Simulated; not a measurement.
# Minibands of CdSe/CdS superlattices, part 4 of 5

Aim: gap, minibands and decay constants of CdSe/CdS superlattices of several periods. The crystals are CdSe zinc blende(001) and CdS zinc blende(001), on a common net of side 4.384 Å (+0.0 % and +4.4 % against typed lattice constants near PBE's). Layer spacings come from each crystal relaxed along the normal on that net, and the joins take bond lengths estimated from both crystals. The stacks are then relaxed. The first steps treat the bulk crystals alone. r2SCAN has lattice constants of its own, so the true strain differs.

r2SCAN DFT, plane waves, PAW files (the session's first sound run).

So far, gap on the k-mesh (eV): step 3 (band edges, strain 0, crystal CdSe zinc blende(001)) 0.973; step 5 (the bulk crystal and its band edges, strain 0.0438, crystal CdS zinc blende(001)) 1.27; step 7 (band edges of the superlattice, atomic layers of each crystal 2×2, k-mesh 6×6×4) 1.10; step 8 (minibands and complex bands along the stacking, atomic layers of each crystal …) 1.10.

**10. Band edges of the superlattice, atomic layers of each crystal 8×4, k-mesh 6×6×2**

Another period, with its own band edges.

input.yaml reads:

```yaml
crystal:
  lattice:
    - [4.384, 0.0, 0.0]
    - [0.0, 4.384, 0.0]
    - [0.0, 0.0, 17.4140759501]
  atoms:
    - { symbol: Se, position: [0.5, 0.0, -0.0008487997] }
    - { symbol: Cd, position: [0.5, 0.5, 0.085457257] }
    - { symbol: Se, position: [0.0, 0.5, 0.1720569234] }
    - { symbol: Cd, position: [0.0, 0.0, 0.2586543993] }
    - { symbol: Se, position: [0.5, 0.0, 0.3452674351] }
    - { symbol: Cd, position: [0.5, 0.5, 0.4318925561] }
    - { symbol: Se, position: [0.0, 0.5, 0.5182435169] }
    - { symbol: Cd, position: [0.0, 0.0, 0.6045277573] }
    - { symbol: S, position: [0.5, 0.0, 0.6818516676] }
    - { symbol: Cd, position: [0.5, 0.5, 0.758797799] }
    - { symbol: S, position: [0.0, 0.5, 0.8357153164] }
    - { symbol: Cd, position: [0.0, 0.0, 0.912982015] }
kpoints:
  mp_grid: { grid: [6, 6, 2] }
  band_path: { path: [VBM, CBM], npoints: 24 }
scf:
  occupations: { method: fixed }
  max_iter: 120
hamiltonian:
  xc: r2scan
output:
  eigenvalues: true
  write_potential: true
  write_density: true
  volumetric_format: npy
```

Launch:

```sh
> dft run input.yaml --threads 4 --pin off --max-ram 10240MiB --backend cpu --events-out ev --progress --plain --runs-dir out
```

Numbers of over 12 decimals in the logs are rounded to 6 here.

Output:

```text
[...]
Crystal: 12 atoms, lattice volume = 334.689 Å³
Basis set: ecut = 500 eV, 8431 PW (Γ), exchange–correlation on 128×128×512 points (64 copies of the dense FFT grid, shifted against one another)
Bands: 118, of which v1, the nominal top of the filled ones, is band 98 counted from 1 (97 counted from 0)
Symmetry: 4 space group operations
[...]
k-points: 32 of 72
[...]
SCF iter   1: F=—  HF=-73342.413991 eV  |F-HF|=—  |Δ(HF+E_count)|=         —  Δρ=5.39e-3  dr2=5.92e-2  dr2_τ=9.06e-2  ethr=1.77e-3  ⟨swp⟩=4.9  Hψ=11116  notcnv=0  defer=552
[...]
SCF iter   8: F=-73342.468634 eV  HF=-73342.468634 eV  |F-HF|=2.62e-10  |Δ(HF+E_count)|=   5.38e-8  Δρ=1.74e-6  dr2=1.31e-8  dr2_τ=7.28e-10  ethr=5.10e-11  ⟨swp⟩=10.1  Hψ=16058  notcnv=0
SCF 1 converged in 8 iterations: F = -73342.468634 eV  dr2 = 1.31e-8
[...]
SCF converged after 8 iterations
Free energy (F): -73342.468634 eV
[...]
Internal energy: -73342.468634 eV  (E = F + TS)
E sigma→0 (E₀):  -73342.468634 eV
Fermi energy:    6.658855 eV
[...]
--- Band table (eV; the first three rows and the last of 32) ---
  k-point 0: bands = [... 94 lower, 6.0524, 6.5431, 6.5433, 6.6589, 7.7249, 9.4915, 9.5358, 10.0955, ... 16 higher]
  k-point 1: bands = [... 94 lower, 6.2688, 6.2689, 6.4717, 6.4719, 8.4122, 8.4906, 10.2002, 10.2175, ... 16 higher]
  k-point 2: bands = [... 94 lower, 6.1557, 6.2090, 6.3658, 6.4674, 8.7272, 9.5517, 9.5848, 10.3758, ... 16 higher]
  k-point 31: bands = [... 94 lower, 4.8136, 4.8262, 4.8314, 4.8423, 10.5696, 10.5698, 10.7325, 10.7333, ... 16 higher]
```

Elapsed: 4.8 min, on 4 threads of Arm Neoverse V2, shared host; peak memory 2.7 GiB.

This step gave:

```yaml
gap_on_the_k_mesh: 1.066 eV
gap_on_path: 1.066 eV, by band count; negative where bands overlap
```

Levels at VBM (eV): -7.97, -7.94, -7.94, -7.93, -7.93, -7.92, -7.91, -7.86, -7.86, -7.75, -7.75, -7.75, -7.73, -7.73, -7.72, -7.70, -7.69, -7.66, -7.58, -7.56, -7.27, -3.74, -3.06, -2.98, -2.17, -2.17, -1.60, -1.60, -1.57, -1.57, -1.53, -1.53, -0.80, -0.80, -0.61, -0.61, -0.12, -0.12, 0.00, 1.07.

The searched edges give 1.07 eV, as on the mesh.

Between step 7 and this run (12 atoms and atomic layers of each crystal 8×4) the value for the gap on the k-mesh moves from 1.10 eV to 1.07 eV.

**11. Minibands and complex bands along the stacking, atomic layers of each crystal 8×4, k-mesh 6×6×2**

This step: r2SCAN DFT, plane waves, PAW files; complex bands by layer matching along the plane's normal.

The whole cell is now the period, so open channels are minibands and Im kz is the decay through the stack.

input.yaml: that of step 10 with these lines changed.

```diff
@@ -20,3 +20,2 @@
   mp_grid: { grid: [6, 6, 2] }
-  band_path: { path: [VBM, CBM], npoints: 24 }
 scf:
@@ -28,4 +27,6 @@
   eigenvalues: true
-  write_potential: true
-  write_density: true
-  volumetric_format: npy
+  transmission:
+    leads: [[0, 0]]
+    kpoints: [[0.0, 0.0], [0.5, 0.0]]
+    e_range: [-1.5, 2.57]
+    de: 0.06
```

Output:

```text
[...]
Crystal: 12 atoms, lattice volume = 334.689 Å³
Basis set: ecut = 500 eV, 8431 PW (Γ), exchange–correlation on 128×128×512 points (64 copies of the dense FFT grid, shifted against one another)
Bands: 118, of which v1, the nominal top of the filled ones, is band 98 counted from 1 (97 counted from 0)
Symmetry: 4 space group operations
[...]
k-points: 32 of 72
[...]
SCF iter   1: F=—  HF=-73342.413991 eV  |F-HF|=—  |Δ(HF+E_count)|=         —  Δρ=5.39e-3  dr2=5.92e-2  dr2_τ=9.06e-2  ethr=1.77e-3  ⟨swp⟩=4.9  Hψ=11116  notcnv=0  defer=552
[...]
SCF iter   8: F=-73342.468634 eV  HF=-73342.468634 eV  |F-HF|=2.62e-10  |Δ(HF+E_count)|=   5.38e-8  Δρ=1.74e-6  dr2=1.31e-8  dr2_τ=7.28e-10  ethr=5.10e-11  ⟨swp⟩=10.1  Hψ=16058  notcnv=0
SCF 1 converged in 8 iterations: F = -73342.468634 eV  dr2 = 1.31e-8
[...]
transmission: 24 of 48 steps passed
transmission: 48 of 48 steps passed
SCF converged after 8 iterations
Free energy (F): -73342.468634 eV
[...]
Internal energy: -73342.468634 eV  (E = F + TS)
E sigma→0 (E₀):  -73342.468634 eV
Fermi energy:    6.658855 eV
[...]
--- Band table (eV; the first three rows and the last of 32) ---
  k-point 0: bands = [... 94 lower, 6.0524, 6.5431, 6.5433, 6.6589, 7.7249, 9.4915, 9.5358, 10.0955, ... 16 higher]
  k-point 1: bands = [... 94 lower, 6.2688, 6.2689, 6.4717, 6.4719, 8.4122, 8.4906, 10.2002, 10.2175, ... 16 higher]
  k-point 2: bands = [... 94 lower, 6.1557, 6.2090, 6.3658, 6.4674, 8.7272, 9.5517, 9.5848, 10.3758, ... 16 higher]
  k-point 31: bands = [... 94 lower, 4.8136, 4.8262, 4.8314, 4.8423, 10.5696, 10.5698, 10.7325, 10.7333, ... 16 higher]
--- Transmission ---
  basis      : 193 plane waves across, 24 finite elements along
  points     : 2, as listed
[...]
crystal 0  : Cd6Se4S2, at the sites [0, 0], period 17.4141 Å: whole cells are its period
[...]
channels       : 0.000000e0 a spin
[...]
slowest decay  : 0.0869 /Å at (0.0000, 0.0000)
```

Elapsed: 74 s, on 4 threads; peak memory 2.2 GiB; 4.9 min of CPU time.

Numbers from this step:

| Item | Value |
| --- | --- |
| decay constant at the filling level, zone centre | 0.08694 Å⁻¹ |
| decay constant at the filling level, slowest listed point | 0.0869 Å⁻¹ |

Lower lead, k parallel (0, 0); values up to 1.0349 1/Å, a degenerate pair printed once or twice; energies at which all values exceed this have no row. Im kz of the slowest decaying states against energy, zero at the highest filled level on the SCF mesh:

```tsv
energy (eV)	decay 1 (Å⁻¹)	decay 2 (Å⁻¹)	decay 3 (Å⁻¹)	decay 4 (Å⁻¹)
-1.0200	-	-	-	-
-0.7800	0.0217	0.0217	0.984	-
-0.4800	0.918	-	-	-
-0.2400	0.0601	0.0601	0.875	-
0.0000	0.00137	0.163	0.163	0.838
0.2400	0.0735	0.267	0.267	0.803
0.4800	0.0867	0.331	0.331	0.769
0.7200	0.0809	0.378	0.378	0.736
1.0200	0.0348	0.423	0.423	0.696
1.2600	0.450	0.450	0.663	0.835
1.5000	0.473	0.629	0.792	-
1.7400	0.492	0.593	0.748	-
1.9800	0.507	0.555	0.701	-
2.2200	0.513	0.518	0.653	-
2.5200	0.453	0.529	0.589	-
```

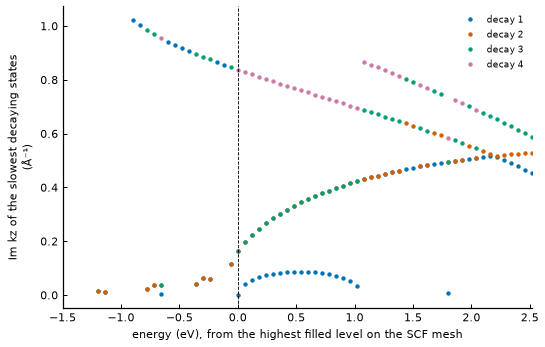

Im kz of the slowest decaying states against energy.

Lower lead, k parallel (0, 0). Table of Re kz of states that move upwards by energy, zero at the highest filled level on the SCF mesh:

```tsv
energy (eV)	channel 1 (Å⁻¹)	channel 2 (Å⁻¹)	channel 3 (Å⁻¹)
-1.380	0.0313	0.0996	0.0996
-1.200	0.0685	-	-
-1.020	-0.120	-0.120	0.105
-0.780	0.154	-	-
-0.600	-0.174	0.0154	0.0156
-0.420	-0.135	0.134	0.134
-0.180	-0.151	-0.150	-0.0796
0.000	-	-	-
0.180	-	-	-
0.420	-	-	-
0.600	-	-	-
0.780	-	-	-
1.020	-	-	-
1.200	0.0642	-	-
1.380	0.105	-	-
1.620	0.151	-	-
1.800	-	-	-
1.980	-0.149	-	-
2.220	-0.108	-	-
2.400	-0.0781	-	-
```

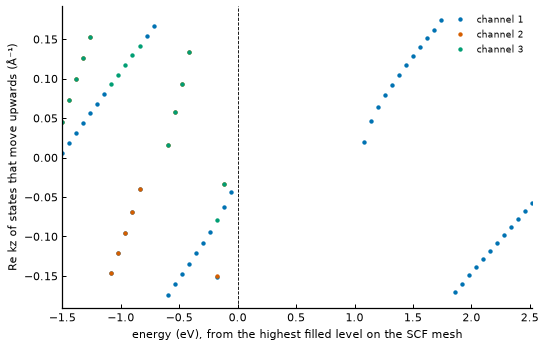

Re kz of states that move upwards against energy.

Lower lead, k parallel (0.5, 0); values up to 1.0349 1/Å, a degenerate pair printed once or twice; energies at which all values exceed this have no row. Im kz of the slowest decaying states against energy, zero at the highest filled level on the SCF mesh:

```tsv
energy (eV)	decay 1 (Å⁻¹)	decay 2 (Å⁻¹)	decay 3 (Å⁻¹)	decay 4 (Å⁻¹)
-1.500	0.727	0.729	-	-
-1.020	0.580	0.581	-	-
-0.480	0.141	0.142	0.632	0.632
0.000	0.235	0.236	0.731	0.731
0.480	0.277	0.278	0.765	0.766
1.020	0.293	0.294	0.777	0.777
1.500	0.285	0.286	0.774	0.774
1.980	0.253	0.255	0.761	0.761
2.520	0.174	0.176	0.739	0.739
```

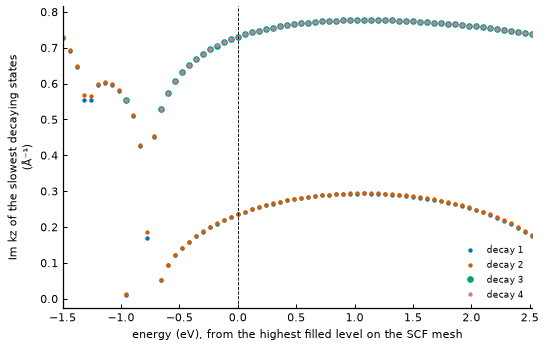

Im kz of the slowest decaying states, plotted against energy.

At the listed wavevectors the last open channel is at -0.06 eV and the next at +1.08 eV on the grid. At +0.54 eV, the grid energy nearest the filling level (the middle of the gap on the SCF mesh), the slowest state at the listed wavevectors decays with κ = 0.0869 Å⁻¹, its amplitude falling by e over 12 Å.

**12. Relaxation, stack CdSe 2 / CdS 8, atomic layers of each crystal 2×8**

This step: r2SCAN DFT, plane waves, PAW files.

System of this step: CdSe (2) / CdS (8). The cell holds 10 atoms: 1 Se, 5 Cd and 4 S. Cell: a = 4.384 Å, b = 4.384 Å, c = 14.072 Å, α = 81.0°, β = 81.0°, γ = 90.0°. Regions: 0: CdSe, 2 atoms (1 Se and 1 Cd); 1: CdS, 8 atoms (4 S and 4 Cd). The structure's axis is c.

The stack is relaxed at a fixed cell, since the spacings at the joins were only estimated. The total length stays as laid.

input.yaml reads:

```yaml
crystal:
  lattice:
    - [4.384, 0.0, 0.0]
    - [0.0, 4.384, 0.0]
    - [2.192, 2.192, 13.726476099]
  atoms:
    - { symbol: Se, position: [0.5, 0.0, 0.0] }
    - { symbol: Cd, position: [0.445081043, 0.445081043, 0.1098379139] }
    - { symbol: S, position: [-0.1016407516, 0.3983592484, 0.2032815031] }
    - { symbol: Cd, position: [-0.1504381005, -0.1504381005, 0.300876201] }
    - { symbol: S, position: [0.3007645506, -0.1992354494, 0.3984708989] }
    - { symbol: Cd, position: [0.2519672016, 0.2519672016, 0.4960655968] }
    - { symbol: S, position: [-0.2968301473, 0.2031698527, 0.5936602946] }
    - { symbol: Cd, position: [-0.3456274962, -0.3456274962, 0.6912549925] }
    - { symbol: S, position: [0.1055751548, -0.3944248452, 0.7888496904] }
    - { symbol: Cd, position: [0.0567778059, 0.0567778059, 0.8864443882] }
kpoints:
  mp_grid: { grid: [6, 6, 2] }
scf:
  occupations: { method: fixed }
  max_iter: 120
hamiltonian:
  xc: r2scan
output:
  eigenvalues: false
  forces: true
relax:
  f_tol: 0.02
  max_steps: 40
```

Output:

```text
[...]
- { symbol: S, position: [-0.102150, 0.397851, 0.204297] }
    - { symbol: Cd, position: [-0.151003, -0.151004, 0.302008] }
    - { symbol: S, position: [0.300313, -0.199687, 0.399374] }
    - { symbol: Cd, position: [0.251546, 0.251546, 0.496908] }
    - { symbol: S, position: [-0.297154, 0.202848, 0.594307] }
    - { symbol: Cd, position: [-0.345900, -0.345901, 0.691802] }
    - { symbol: S, position: [0.105282, -0.394718, 0.789437] }
    - { symbol: Cd, position: [0.056177, 0.056177, 0.887646] }
[...]
[key lines of the parts left out:]
SCF converged after 2 iterations
Free energy (F): -50450.111684 eV
Fermi energy:    6.427594 eV
```

It took 99 s on 4 threads; peak memory 1.6 GiB.

Step by step:

```tsv
step	energy less that of the first step (eV)	largest force component (eV/Å)
1	0.0000	0.2612
2	-0.0087	0.2326
3	-0.0150	0.0260
4	-0.0151	0.0046
```

The atoms that moved most (Å):

```tsv
atom	dx	dy	dz	length
Cd2	0.000	0.000	-0.051	0.051
Se1	0.000	0.000	-0.043	0.043
Cd10	0.000	0.000	0.017	0.017
Cd4	0.000	0.000	0.016	0.016
S3	0.000	0.000	0.014	0.014
S5	0.000	0.000	0.012	0.012
Cd6	0.000	0.000	0.012	0.012
S7	0.000	0.000	0.009	0.009
```

The largest force component on a free atom ends at 0.0046 eV/Å.

**13. Band edges of the superlattice, atomic layers of each crystal 2×8, k-mesh 6×6×2**

Another period, with its own band edges.

input.yaml reads:

```yaml
crystal:
  lattice:
    - [4.384, 0.0, 0.0]
    - [0.0, 4.384, 0.0]
    - [2.192, 2.192, 13.726476099]
  atoms:
    - { symbol: Se, position: [0.5015669896, 0.001566773, -0.0031340403] }
    - { symbol: Cd, position: [0.4469506985, 0.4469508502, 0.1060966244] }
    - { symbol: S, position: [-0.1021497567, 0.3978514946, 0.2042967532] }
    - { symbol: Cd, position: [-0.1510031046, -0.1510042907, 0.3020075594] }
    - { symbol: S, position: [0.3003131584, -0.1996870863, 0.3993743146] }
    - { symbol: Cd, position: [0.2515460856, 0.2515456369, 0.4969080923] }
    - { symbol: S, position: [-0.2971535646, 0.2028475166, 0.5943065949] }
    - { symbol: Cd, position: [-0.3459002503, -0.3459006327, 0.6918019427] }
    - { symbol: S, position: [0.1052817203, -0.3947179653, 0.7894371629] }
    - { symbol: Cd, position: [0.0561772841, 0.0561769641, 0.8876464753] }
kpoints:
  mp_grid: { grid: [6, 6, 2] }
  band_path: { path: [VBM, CBM], npoints: 24 }
scf:
  occupations: { method: fixed }
  max_iter: 120
hamiltonian:
  xc: r2scan
output:
  eigenvalues: true
  write_potential: true
  write_density: true
  volumetric_format: npy
```

Output:

```text
[...]
Crystal: 10 atoms, lattice volume = 263.815 Å³
Basis set: ecut = 500 eV, 6619 PW (Γ), exchange–correlation on 128×128×432 points (64 copies of the dense FFT grid, shifted against one another)
Bands: 84, of which v1, the nominal top of the filled ones, is band 70 counted from 1 (69 counted from 0)
Symmetry: 1 space group operations
k-points: 40 of 72 (time reversal used)
[...]
--- Band table (eV; the first three rows and the last of 40) ---
  k-point 0: bands = [... 66 lower, 5.5090, 6.1827, 6.1832, 6.4276, 7.6314, 9.7657, 9.8081, 10.0543, ... 10 higher]
  k-point 1: bands = [... 66 lower, 5.8428, 5.8437, 6.0621, 6.0624, 8.5135, 8.5805, 9.9061, 10.1056, ... 10 higher]
  k-point 2: bands = [... 66 lower, 5.6152, 5.8494, 6.0954, 6.1469, 8.5668, 9.6094, 9.9045, 10.2411, ... 10 higher]
  k-point 39: bands = [... 66 lower, 4.6003, 4.6148, 4.6480, 4.7967, 10.2333, 10.7717, 10.8646, 11.2136, ... 10 higher]
[key lines of the parts left out:]
SCF converged after 8 iterations
Free energy (F): -50450.111684 eV
Fermi energy:    6.427584 eV
```

Elapsed: 3.7 min, on 4 threads; peak memory 2.2 GiB; 15 min of CPU time.

The searched edges give 1.20 eV, as on the mesh.

Between step 7 and this run (10 atoms and atomic layers of each crystal 2×8) the value for the gap on the k-mesh moves from 1.10 eV to 1.20 eV.

**14. Minibands and complex bands along the stacking, atomic layers of each crystal 2×8, k-mesh 6×6×2**

This step: r2SCAN DFT, plane waves, PAW files; complex bands by layer matching along the plane's normal.

The whole cell is now the period, so open channels are minibands and Im kz is the decay through the stack.

input.yaml: that of step 13 with these lines changed.

```diff
@@ -18,3 +18,2 @@
   mp_grid: { grid: [6, 6, 2] }
-  band_path: { path: [VBM, CBM], npoints: 24 }
 scf:
@@ -26,4 +25,6 @@
   eigenvalues: true
-  write_potential: true
-  write_density: true
-  volumetric_format: npy
+  transmission:
+    leads: [[0, 0]]
+    kpoints: [[0.0, 0.0], [0.5, 0.0]]
+    e_range: [-1.5, 2.7]
+    de: 0.06
```

Output:

```text
[...]
Crystal: 10 atoms, lattice volume = 263.815 Å³
Basis set: ecut = 500 eV, 6619 PW (Γ), exchange–correlation on 128×128×432 points (64 copies of the dense FFT grid, shifted against one another)
Bands: 84, of which v1, the nominal top of the filled ones, is band 70 counted from 1 (69 counted from 0)
Symmetry: 1 space group operations
k-points: 40 of 72 (time reversal used)
[...]
k-point 39: bands = [... 66 lower, 4.6003, 4.6148, 4.6480, 4.7967, 10.2333, 10.7717, 10.8646, 11.2136, ... 10 higher]
--- Transmission ---
  basis      : 193 plane waves across, 19 finite elements along
  points     : 2, as listed
[...]
crystal 0  : Cd5S4Se1, at the sites [0, 0], period 13.7265 Å: whole cells are its period
[...]
channels       : 0.000000e0 a spin
[...]
slowest decay  : 0.1029 /Å at (0.0000, 0.0000)
[key lines of the parts left out:]
SCF converged after 8 iterations
Free energy (F): -50450.111684 eV
Fermi energy:    6.427584 eV
```

Wall time 58 s (4 threads); peak memory 1.6 GiB; 3.8 min of CPU time.

Lower lead, k parallel (0, 0); values up to 1.313 1/Å, a degenerate pair printed once or twice; energies at which all values exceed this have no row. Table of Im kz of the slowest decaying states by energy, zero at the highest filled level on the SCF mesh:

```tsv
energy (eV)	decay 1 (Å⁻¹)	decay 2 (Å⁻¹)	decay 3 (Å⁻¹)	decay 4 (Å⁻¹)
-1.500	1.11	1.31	1.31	-
-1.020	0.0384	0.0384	0.945	1.17
-0.480	0.0623	0.0625	0.849	1.10
0.000	0.00181	0.240	0.241	0.786
0.480	0.101	0.385	0.386	0.729
1.020	0.0728	0.479	0.479	0.669
1.500	0.535	0.535	0.614	0.749
1.980	0.555	0.577	0.577	0.645
2.520	0.493	0.612	0.612	0.988
```

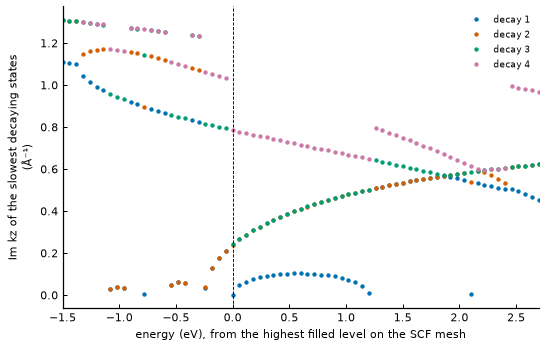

Im kz of the slowest decaying states, plotted against energy.

At the listed wavevectors the last open channel is at -0.06 eV and the next at +1.26 eV on the grid. At +0.60 eV, the grid energy nearest the filling level (the middle of the gap on the SCF mesh), the slowest state at the listed wavevectors decays with κ = 0.103 Å⁻¹, its amplitude falling by e over 9.7 Å.

[end of part 4 of 5]

[Logs are printed without paths, hosts, clocks, repeated set-up lines and the standing remarks that a program may print on its own settings, such as how far it seeks lower states.]

[Hosts, paths, dates, database ids (printed as entryN), source tags and the programs' standing remarks are cut or masked in the printed files.]
